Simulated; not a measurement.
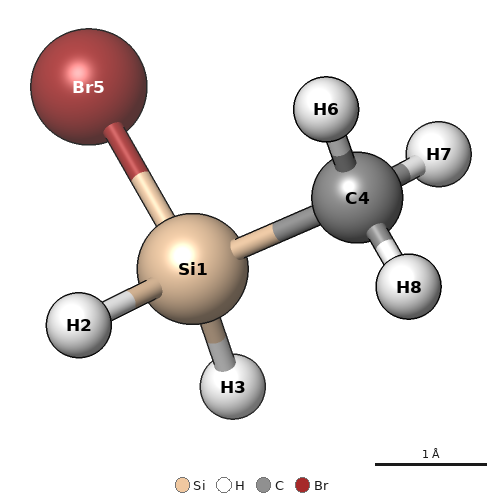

Atoms carry their numbers in the input. The computed structure is the end point of a PBE0-D4/def2-TZVP optimisation.

**How are the neighbours of atom 1 arranged?**

Si1 has 4 neighbours (H2 at 1.48, H3 at 1.48, C4 at 1.86, Br5 at 2.23 Å); the arrangement is tetrahedral.

**What is the geometry at C4?**

C4 has 4 neighbours (Si1 at 1.86, H6 at 1.09, H7 at 1.09, H8 at 1.09 Å); the arrangement is tetrahedral.

The PBE0-D4/def2-TZVP relaxation behind this (8 atoms in its input) took 6 s (wall time) on 8 threads of Arm Neoverse V1. The host was shared, and the program was a development build.
